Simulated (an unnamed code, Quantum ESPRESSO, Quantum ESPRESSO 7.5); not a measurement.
## Zr2CCl2 MXene, 1 layer: biaxial strain by an ASE script

Aim: band edges, gap and stiffness of Zr2CCl2 MXene, 1 layer under biaxial strain.

Program: Quantum ESPRESSO 7.5. Level of theory: plane-wave DFT, PBE, GBRV ultrasoft pseudopotentials (geometry by the unnamed code with PAW datasets; geometry under PBE). Results are calculated unless marked as measured.

### 1. The structure

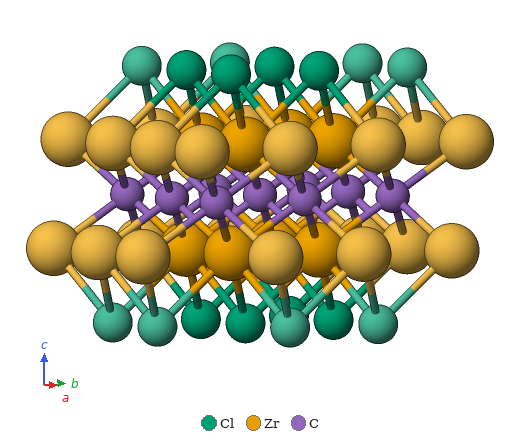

Start, viewed from the side, with the c axis up; chlorine teal, zirconium orange, carbon purple. 2×2×1 cells are drawn. Some periodic images of atoms are drawn too.

The cell holds 5 atoms: 2 Cl, 2 Zr and 1 C. Its edges and angles: a = 3.289 Å, b = 3.289 Å, c = 21.133 Å, α = 90.0°, β = 90.0°, γ = 120.0°. It derives from Zr2CCl2. Vacuum lies along c.

### 2. Relaxation with the unnamed code

The geometry comes first, from a plane-wave PAW code, so that the later runs on this slab share one structure.

Input file input.yaml:

```yaml
crystal:
  lattice:
    - [3.289, 0.0, 0.0]
    - [-1.6445, 2.848357553, 0.0]
    - [0.0, 0.0, 21.1328385145]
  atoms:
    - { symbol: Cl, position: [0.3333333333, 0.6666666667, 0.3548978995] }
    - { symbol: Zr, position: [0.6666666667, 0.3333333333, 0.4385907495] }
    - { symbol: C, position: [0.0, 0.0, 0.5] }
    - { symbol: Zr, position: [0.3333333333, 0.6666666667, 0.5614092505] }
    - { symbol: Cl, position: [0.6666666667, 0.3333333333, 0.6451021005] }
kpoints:
  mp_grid: { grid: [12, 12, 1] }
hamiltonian:
  xc: pbe
scf:
  occupations: { method: fermi_dirac, width: 0.05 }
  convergence: { dr2_threshold: 1.0e-08 }
efield:
  axis: 3
  dipole_correction: true
  ramp_position: 0.97
  ramp_width: 0.04
relax:
  f_tol: 0.01
  cell: { fix: [c, alpha, beta] }
output:
  write_potential: true
  write_density: true
  volumetric_format: npy
```

The run is started by

```
dft run input.yaml --threads 4 --pin off --max-ram 8192MiB --backend cpu --events-out ev --progress --plain --runs-dir out
```

Numbers of over 12 decimals in the logs are rounded to 6 here.

Log:

```text
Warning: relax.cell: scf.convergence.dr2_threshold = 1e-8 eV is looser than the 5e-10 eV advised for a relaxation that steers and ends on the stress (1e-10 eV for each atom of the cell: 5). What an SCF threshold leaves in a stress goes as its square root, and in the free energy as the threshold itself, and one threshold admits the most on a small cell: [figures from the program's tests cut] Set scf.convergence.dr2_threshold to 5e-10 eV or tighter. The threshold is an SCF's pass mark: one that does not reach it within its budget of iterations ends unconverged, or closes short of it on a stop that the run arms, and scf.convergence.dr2_threshold's page says what that costs each kind of run
Engine: dft, aarch64-unknown-linux-gnu
Pseudopotentials: kind: paw
Pseudopotential: Cl, paw, valence charge 7, recommended cutoff 420 eV (normal), Cl.paw
Pseudopotential: Zr, paw, valence charge 12, recommended cutoff 420 eV (normal), Zr.paw
Pseudopotential: C, paw, valence charge 4, recommended cutoff 420 eV (normal), C.paw
Functional definition: PBE
  parameter kappa = 0.804
  parameter beta = 0.066725
  exchange = pbe_x(kappa = kappa, mu = beta*pi^2/3)
  correlation = pbe_c(beta = beta)
Crystal: 5 atoms, lattice volume = 197.978 Å³
Basis set: ecut = 420 eV, 3971 PW (Γ), exchange–correlation on 48×48×288 points (8 copies of the dense FFT grid, shifted against one another)
Bands: 26, of which v1, the nominal top of the filled ones, is band 21 counted from 1 (20 counted from 0)
Symmetry: 6 space group operations
k-points: 19 of 144 (time reversal used)
Non-local potential: Cl, projectors of the file, l = 0: 2, l = 1: 2, l = 2: 2
Non-local potential: Zr, projectors of the file, l = 0: 3, l = 1: 2, l = 2: 2, l = 3: 2
Non-local potential: C, projectors of the file, l = 0: 2, l = 1: 2, l = 2: 1
PAW form: soft (Blöchl's): semilocal exchange-correlation on the pseudo side does not see the compensation charge
PAW one-centre angular grid: Cl, 110 points (default); XC on 64 Gauss nodes
PAW one-centre angular grid: Zr, 590 points (default); XC on 64 Gauss nodes
PAW one-centre angular grid: C, 110 points (default); XC on 64 Gauss nodes
Initial density: superposition of atomic densities (neutral atoms: chi_scale 0, normalization atom), corrected by the library's trained network
Initial wavefunctions: pseudopotential atomic-orbital guess
Functional: x = pbe(κ = 0.804, μ = 0.219515), c = pbe(β = 0.066725)
SCF iter   1: F=—  HF=-10784.840940 eV  |F-HF|=—  |Δ(HF+E_count)|=         —  Δρ=3.17e-3  dr2=1.40e-1  ethr=1.77e-3  p=0.001 e·Å  D=4.87e-4 V/Å  ΔV_dip=-0.01 eV  dr2_dipole=7.34e-6  V_vac-E_F(+/−)=4.62/4.63 eV  ⟨swp⟩=7.3  Hψ=2563  notcnv=0
efield: sawtooth ramp at fractional position 0.9700 (set: `efield.ramp_position`, or a place that a band, a saddle search or an elastic batch's reference lends), width 0.0400; the density the first Hamiltonian is built on has a dipole p = 0.001 e·Å; the dipole correction subtracts the counter field D = 4.87e-4 V/Å, which shifts the + side's vacuum level by -0.01 eV against the − side's; the planar-averaged density in the ramp window peaks in size at 3.5e-5 e/Å³
preconditioner: auto → LDOS  [insulator: Δε(μ)=0.131 eV  Ē_g=9.122 eV  σ=0.050 eV  W_gap=0.53  n_scr=14 (ndim 8)  ℏωp=13.5 eV  f_vac=0.562  D(μ)=1.63/eV (n_scr^D=8)  ε∞_Penn≈3.2  β→1.0]
SCF iter   2: F=—  HF=-10784.826726 eV  |F-HF|=—  |Δ(HF+E_count)|=   1.42e-2  Δρ=2.90e-3  dr2=3.47e-2  ethr=3.33e-4  p=-0.000 e·Å  D=-1.95e-4 V/Å  ΔV_dip=0.00 eV  dr2_dipole=1.39e-6  V_vac-E_F(+/−)=3.80/3.79 eV  ⟨swp⟩=3.0  Hψ=981  notcnv=0  defer=5
SCF iter   3: F=—  HF=-10784.819317 eV  |F-HF|=—  |Δ(HF+E_count)|=   7.41e-3  Δρ=6.98e-4  dr2=1.94e-3  ethr=8.27e-5  p=0.000 e·Å  D=4.67e-6 V/Å  ΔV_dip=-0.00 eV  dr2_dipole=3.87e-8  V_vac-E_F(+/−)=4.03/4.03 eV  ⟨swp⟩=2.0  Hψ=778  notcnv=0  defer=5
SCF iter   4: F=—  HF=-10784.818968 eV  |F-HF|=—  |Δ(HF+E_count)|=   3.49e-4  Δρ=1.64e-4  dr2=9.41e-5  ethr=4.61e-6  p=-0.000 e·Å  D=-7.02e-6 V/Å  ΔV_dip=0.00 eV  dr2_dipole=4.87e-9  V_vac-E_F(+/−)=3.98/3.98 eV  ⟨swp⟩=2.2  Hψ=724  notcnv=0  defer=5
SCF iter   5: F=—  HF=-10784.818981 eV  |F-HF|=—  |Δ(HF+E_count)|=   1.35e-5  Δρ=6.52e-5  dr2=7.45e-6  ethr=2.24e-7  p=-0.000 e·Å  D=-2.79e-6 V/Å  ΔV_dip=0.00 eV  dr2_dipole=5.35e-10  V_vac-E_F(+/−)=3.98/3.98 eV  ⟨swp⟩=2.5  Hψ=888  notcnv=0  defer=5
SCF iter   6: F=—  HF=-10784.818966 eV  |F-HF|=—  |Δ(HF+E_count)|=   1.46e-5  Δρ=1.62e-5  dr2=3.26e-7  ethr=1.77e-8  p=-0.000 e·Å  D=-8.90e-7 V/Å  ΔV_dip=0.00 eV  dr2_dipole=4.26e-11  V_vac-E_F(+/−)=3.97/3.97 eV  ⟨swp⟩=2.2  Hψ=751  notcnv=0  defer=5
SCF iter   7: F=—  HF=-10784.818967 eV  |F-HF|=—  |Δ(HF+E_count)|=   6.59e-7  Δρ=4.73e-6  dr2=2.98e-8  ethr=7.76e-10  p=-0.000 e·Å  D=-2.34e-7 V/Å  ΔV_dip=0.00 eV  dr2_dipole=1.10e-12  V_vac-E_F(+/−)=3.97/3.97 eV  ⟨swp⟩=2.3  Hψ=925  notcnv=0  defer=5
SCF iter   8: F=-10784.818967 eV  HF=-10784.818967 eV  |F-HF|=6.74e-9  |Δ(HF+E_count)|=   6.40e-8  Δρ=1.10e-6  dr2=1.19e-9  ethr=2.38e-11  p=0.000 e·Å  D=9.96e-8 V/Å  ΔV_dip=-0.00 eV  dr2_dipole=5.43e-16  V_vac-E_F(+/−)=3.97/3.97 eV  ⟨swp⟩=9.6  Hψ=3526  notcnv=0
SCF 1 converged in 8 iterations: F = -10784.818967 eV  dr2 = 1.19e-9
  greatest PAW one-centre occupation: 0.996 electrons in one spin orbital (limit 2), on the Zr atom at site 1 (counted from 0), in its partial waves of l = 0
relax step   1: F+E_penalty+E_count = -10784.81896723 eV  Δ(F+E_penalty+E_count) = +0.000e0 eV  max|allowed force component| = 1.505e0 eV/Å  Δτ_max = 0.0000 Å  P = +3.128 GPa  Ω = 197.978 Å³  fix = [c, alpha, beta]  reactions: c +0.373 GPa  (8 SCF iters, accepted)
Crystal: 5 atoms, lattice volume = 218.199 Å³
Basis set: ecut = 420 eV, 4247 PW (Γ), exchange–correlation on 48×48×288 points (8 copies of the dense FFT grid, shifted against one another)
Initial density: handed on by an earlier stage of this run
Initial wavefunctions: those handed on with the density
iter 1 solved again at ethr=5.38e-4 eV; its pass at ethr=3.10e-3 eV (dr2=2.26e-1 eV) is discarded
SCF iter   1: F=—  HF=-10785.128050 eV  |F-HF|=—  |Δ(HF+E_count)|=         —  Δρ=6.89e-3  dr2=2.29e-1  ethr=5.38e-4  p=0.000 e·Å  D=2.22e-7 V/Å  ΔV_dip=-0.00 eV  dr2_dipole=1.54e-11  V_vac-E_F(+/−)=3.92/3.92 eV  ⟨swp⟩=1.7  Hψ=3334  notcnv=0
[...]
SCF iter   6: F=—  HF=-10785.166940 eV  |F-HF|=—  |Δ(HF+E_count)|=   1.94e-5  Δρ=1.29e-5  dr2=3.99e-7  ethr=1.56e-8  p=-0.000 e·Å  D=-8.92e-8 V/Å  ΔV_dip=0.00 eV  dr2_dipole=9.87e-13  V_vac-E_F(+/−)=4.28/4.28 eV  ⟨swp⟩=2.0  Hψ=686  notcnv=0  defer=4
SCF iter   7: F=—  HF=-10785.166941 eV  |F-HF|=—  |Δ(HF+E_count)|=   2.83e-7  Δρ=3.78e-6  dr2=3.00e-8  ethr=9.51e-10  p=0.000 e·Å  D=1.20e-7 V/Å  ΔV_dip=-0.00 eV  dr2_dipole=1.35e-12  V_vac-E_F(+/−)=4.28/4.28 eV  ⟨swp⟩=2.5  Hψ=901  notcnv=0  defer=4
SCF iter   8: F=-10785.166941 eV  HF=-10785.166941 eV  |F-HF|=1.49e-8  |Δ(HF+E_count)|=   1.41e-8  Δρ=1.07e-6  dr2=1.40e-9  ethr=2.38e-11  p=0.000 e·Å  D=4.63e-8 V/Å  ΔV_dip=-0.00 eV  dr2_dipole=2.19e-14  V_vac-E_F(+/−)=4.28/4.28 eV  ⟨swp⟩=9.3  Hψ=3488  notcnv=0
SCF 3 converged in 8 iterations: F = -10785.166941 eV  dr2 = 1.40e-9
relax step   3: F+E_penalty+E_count = -10785.16694055 eV  Δ(F+E_penalty+E_count) = -8.512e-2 eV  max|allowed force component| = 4.775e-1 eV/Å  Δτ_max = 0.0834 Å  P = -0.718 GPa  Ω = 217.664 Å³  energy of the carried Pulay correction = -3.645e-3 eV  fix = [c, alpha, beta]  reactions: c -0.977 GPa  (8 SCF iters, accepted)
[...]
relax step   4: F+E_penalty+E_count = -10785.17942094 eV  Δ(F+E_penalty+E_count) = -1.248e-2 eV  max|allowed force component| = 5.181e-2 eV/Å  Δτ_max = 0.0194 Å  P = -0.126 GPa  Ω = 217.002 Å³  energy of the carried Pulay correction = -3.528e-3 eV  fix = [c, alpha, beta]  reactions: c -0.119 GPa  (7 SCF iters, accepted)
[...]
relax step   5: F+E_penalty+E_count = -10785.17973257 eV  Δ(F+E_penalty+E_count) = -3.116e-4 eV  max|allowed force component| = 7.683e-3 eV/Å  Δτ_max = 0.0018 Å  P = -0.009 GPa  Ω = 216.607 Å³  energy of the carried Pulay correction = -3.458e-3 eV  fix = [c, alpha, beta]  reactions: c -0.022 GPa  (6 SCF iters, accepted)
Initial wavefunctions: pseudopotential atomic-orbital guess (no wavefunctions were taken with the density)
iter 1 solved again at ethr=6.51e-7 eV; its pass at ethr=3.10e-3 eV (dr2=2.73e-4 eV) is discarded
SCF iter   1: F=—  HF=-10785.185013 eV  |F-HF|=—  |Δ(HF+E_count)|=         —  Δρ=1.60e-4  dr2=1.05e-5  ethr=6.51e-7  p=0.000 e·Å  D=1.87e-7 V/Å  ΔV_dip=-0.00 eV  dr2_dipole=7.79e-13  V_vac-E_F(+/−)=4.34/4.34 eV  ⟨swp⟩=3.9  Hψ=4010  notcnv=0
efield: sawtooth ramp at fractional position 0.9700 (set: `efield.ramp_position`, or a place that a band, a saddle search or an elastic batch's reference lends), width 0.0400; the density the first Hamiltonian is built on has a dipole p = 0.000 e·Å; the dipole correction subtracts the counter field D = 1.87e-7 V/Å, which shifts the + side's vacuum level by -0.00 eV against the − side's; the planar-averaged density in the ramp window peaks in size at 1.1e-7 e/Å³
preconditioner: auto → LDOS  [insulator: Δε(μ)=0.172 eV  Ē_g=8.889 eV  σ=0.050 eV  W_gap=0.53  n_scr=12 (ndim 8)  ℏωp=12.9 eV  f_vac=0.573  D(μ)=1.00/eV (n_scr^D=6)  ε∞_Penn≈3.1  β→1.0]
SCF iter   2: F=—  HF=-10785.185134 eV  |F-HF|=—  |Δ(HF+E_count)|=   1.21e-4  Δρ=7.36e-5  dr2=1.78e-5  ethr=2.51e-8  p=-0.000 e·Å  D=-6.83e-8 V/Å  ΔV_dip=0.00 eV  dr2_dipole=2.49e-11  V_vac-E_F(+/−)=4.34/4.34 eV  ⟨swp⟩=3.6  Hψ=1131  notcnv=0
SCF iter   3: F=—  HF=-10785.185132 eV  |F-HF|=—  |Δ(HF+E_count)|=   2.09e-6  Δρ=3.03e-5  dr2=3.70e-6  ethr=2.51e-8  p=0.000 e·Å  D=3.26e-7 V/Å  ΔV_dip=-0.00 eV  dr2_dipole=2.35e-12  V_vac-E_F(+/−)=4.34/4.34 eV  ⟨swp⟩=2.0  Hψ=704  notcnv=0
SCF iter   4: F=—  HF=-10785.185108 eV  |F-HF|=—  |Δ(HF+E_count)|=   2.33e-5  Δρ=8.35e-6  dr2=2.35e-7  ethr=8.82e-9  p=0.000 e·Å  D=2.57e-7 V/Å  ΔV_dip=-0.00 eV  dr2_dipole=1.36e-12  V_vac-E_F(+/−)=4.34/4.34 eV  ⟨swp⟩=2.0  Hψ=699  notcnv=0
SCF iter   5: F=-10785.185108 eV  HF=-10785.185108 eV  |F-HF|=2.13e-9  |Δ(HF+E_count)|=   3.86e-8  Δρ=1.11e-6  dr2=4.79e-9  ethr=2.38e-11  p=0.000 e·Å  D=1.09e-7 V/Å  ΔV_dip=-0.00 eV  dr2_dipole=1.34e-15  V_vac-E_F(+/−)=4.34/4.34 eV  ⟨swp⟩=10.3  Hψ=4193  notcnv=0
SCF 6 converged in 5 iterations: F = -10785.185108 eV  dr2 = 4.79e-9
relax step   6: F+E_penalty+E_count = -10785.18510833 eV  Δ(F+E_penalty+E_count) = -5.376e-3 eV  max|allowed force component| = 7.901e-3 eV/Å  Δτ_max = 0.0000 Å  P = +0.019 GPa  Ω = 216.607 Å³  fix = [c, alpha, beta]  reactions: c -0.009 GPa  stress off target by 3.34e-2 GPa on what of the cell is left free  SCF on the basis re-selected at this cell (its energy is not comparable with the rows above)  (5 SCF iters)
basis re-selected at this cell: Δ(F+E_penalty+E_count) = -5.376e-3 eV, ΔP = +0.028 GPa vs the last step (what re-selecting the basis moved, of the pressure what is left beyond the Pulay correction that the steps carried, after the strain that the cell walked since its last selection, with what the two solves' SCF thresholds leave and, on support functions, any second-order correction that the steps lacked; it is no m [...]
SCF converged after 5 iterations
Free energy (F): -10785.185108 eV
Harris-Foulkes:  -10785.185108 eV  (|F-HF|=2.13e-9)
Internal energy: -10785.176072 eV  (E = F + TS)
E sigma→0 (E₀):  -10785.180590 eV
Entropy (-TS):   -0.009037 eV (-1.807 meV/atom)
Fermi energy:    2.144598 eV
Dipole field:    D = 0.000000 V/Å  (p = 0.000000 e·Å, saw-weighted, corrected)
Work function:   Φ+ = 4.3363 eV   Φ− = 4.3363 eV
Levels:          The Fermi level and band energies are counted from a zero that moves with the ramp; work functions are not
--- Per-component energies (eV) ---
  E_band       = -609.224377
  E_kinetic    = 1079.956541
  E_local      = -26405.296362  (includes V_loc(G=0)·N_el)
  E_nonlocal   = 240.854972
  E_hartree    = 12662.025154
  E_xc         = -588.592843
  E_vxc        = -689.518852  (∫ρ·V_xc dr)
  E_paw        = -7324.485772  (= ΣΔE_a)
  E_vpaw       = -159.268243  (= ΣTr[D̂ρ^β])
  E_aug_tail   = 0.000236  (compensation charges beyond the density's cutoff)
  E_efield     = 0.000000  (sawtooth field / dipole correction)
  E_vefield    = -0.000001  (∫n·V_field dr)
  E_ewald      = 9550.362001
  E_smearing   = -0.009037  (= −TS)
  E_closure    = -0.000000  (closes the sum)
  Σ components = -10785.185108   (vs F -10785.185108, Δ=0.00e0)
--- Forces (eV/Å), atoms counted from 1 ---
  atom   1  Cl     0.00000000     0.00000000     0.00524225
  atom   2  Zr     0.00000000    -0.00000000    -0.00790102
  atom   3  C      0.00000000     0.00000000     0.00000008
  atom   4  Zr     0.00000000     0.00000000     0.00790022
  atom   5  Cl     0.00000000    -0.00000000    -0.00524180
  max |Σ_I F_I| component: 2.69e-7 eV/Å
--- Stress (GPa, compression-positive) ---
        0.033367       0.000000       0.000000
        0.000000       0.033367       0.000000
        0.000000       0.000000      -0.009214
  P = ⅓ Tr σ = 0.0192 GPa (0.192 kbar)
--- Band table (eV; the first three rows and the last of 19) ---
  k-point 0: bands = [... 17 lower, -1.4305, -0.5150, -0.5150, 2.1599, 2.1599, 2.7251, 4.3266, 4.3446, ... 1 higher]
  k-point 1: bands = [... 17 lower, -1.3563, -0.7719, -0.5855, 1.9715, 2.3052, 2.7795, 4.1178, 4.3634, ... 1 higher]
  k-point 2: bands = [... 17 lower, -1.2997, -1.1412, -0.7067, 1.4877, 2.6975, 2.9454, 3.9786, 4.4598, ... 1 higher]
  k-point 18: bands = [... 17 lower, -1.4911, -1.4911, -0.7546, 2.7054, 3.0822, 3.0822, 4.8123, 5.2114, ... 1 higher]
--- Relaxed structure (5 steps of the walk, 5 accepted, 1 SCFs on fresh bases) ---
  F+E_penalty+E_count = -10785.18510833 eV   max|allowed force component| = 7.901e-3 eV/Å   (the final SCF, on the basis selected at the relaxed cell)
  cell:  # Å, volume = 216.6074 Å³
    - [3.440269, 0.0, 0]
    - [-1.720135, 2.979361, 0]
    - [0, 0, 21.1328385145]
  atoms:
    - { symbol: Cl, position: [0.333333, 0.666667, 0.358559] }
    - { symbol: Zr, position: [0.666667, 0.333333, 0.443413] }
    - { symbol: C, position: [0, 0, 0.500000] }
    - { symbol: Zr, position: [0.333333, 0.666667, 0.556587] }
    - { symbol: Cl, position: [0.666667, 0.333333, 0.641441] }
```

Run time: 12 s. Hardware: 4 threads of Arm Neoverse V2, shared host; peak memory 0.53 GiB.

Relaxation path:

| step | energy less that of the first step (eV) | largest force component (eV/Å) | pressure (GPa) | volume (Å³) |
| --- | --- | --- | --- | --- |
| 1 | 0.0000 | 1.5047 | 3.13 | 197.98 |
| 2 | -0.2629 | 1.7448 | 0.75 | 218.20 |
| 3 | -0.3480 | 0.4775 | -0.72 | 217.66 |
| 4 | -0.3605 | 0.0518 | -0.13 | 217.00 |
| 5 | -0.3608 | 0.0077 | -0.01 | 216.61 |
| 6* | -0.3661 | 0.0079 | 0.02 | 216.61 |

Relaxation steps marked * repeat the geometry before them on a plane-wave basis chosen anew for their cell, so energy and pressure can jump there.

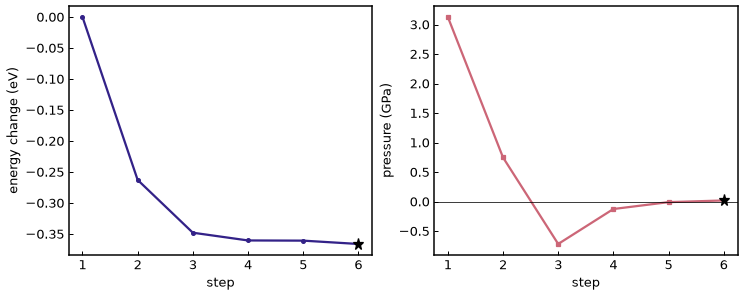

Energy and pressure along the relaxation. Stars mark steps on a basis chosen anew.

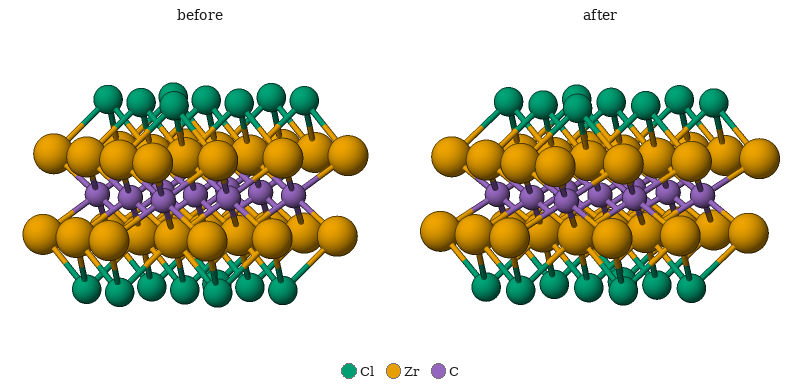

The structure before and after the relaxation, drawn at the same scale.

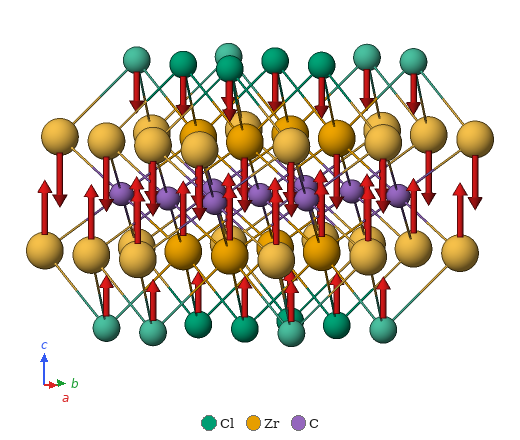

Displacements in the relaxation, exaggerated, measured against the changing cell; the longest in the cell stands for 0.10 Å. 2×2×1 cells are drawn. Some periodic images of atoms are drawn too.

| cell as run | before | after | change |
| --- | --- | --- | --- |
| a (Å) | 3.289 | 3.440 | +4.6 % |
| b (Å) | 3.289 | 3.440 | +4.6 % |

The atoms that moved most (Å, along periodic axes as changes of fractional coordinates times the final cell, across vacuum about the mean position):

| atom | dx | dy | dz | length |
| --- | --- | --- | --- | --- |
| Zr2 | 0.000 | 0.000 | 0.102 | 0.102 |
| Zr4 | 0.000 | 0.000 | -0.102 | 0.102 |
| Cl5 | 0.000 | 0.000 | -0.077 | 0.077 |
| Cl1 | 0.000 | 0.000 | 0.077 | 0.077 |

The relaxed structure:

```xyz
5
Lattice="3.4403 0.0000 0.0000 -1.7201 2.9794 0.0000 0.0000 0.0000 21.1328" Properties=species:S:1:pos:R:3
Cl    0.0000    1.9862    7.5774
Zr    1.7201    0.9931    9.3706
C     0.0000    0.0000   10.5664
Zr    0.0000    1.9862   11.7623
Cl    1.7201    0.9931   13.5555
```

Read from the output:

```
free energy                     : -10785.1851 eV
energy at zero smearing         : -10785.1806 eV
smearing term TS                : 0.009037 eV
Fermi energy                    : 2.145 eV
symmetry operations             : 6
work function of the upper face : 4.336 eV
work function of the lower face : 4.336 eV
dipole along the normal         : 1.87e-7 e·Å
```

(Part 1 of 2 ends here.)

[Logs are printed without paths, hosts, clocks, repeated set-up lines and the standing remarks that a program may print on its own settings, such as how far it seeks lower states.]

[Hosts, paths, dates, database ids (printed as entryN), source tags and the programs' standing remarks are cut or masked in the printed files.]

[Maps of the electrostatic potential energy from the unnamed code leave out the sawtooth potential of an applied field or a dipole correction, so their vacuum need not be flat; planar profiles and work functions include it.]
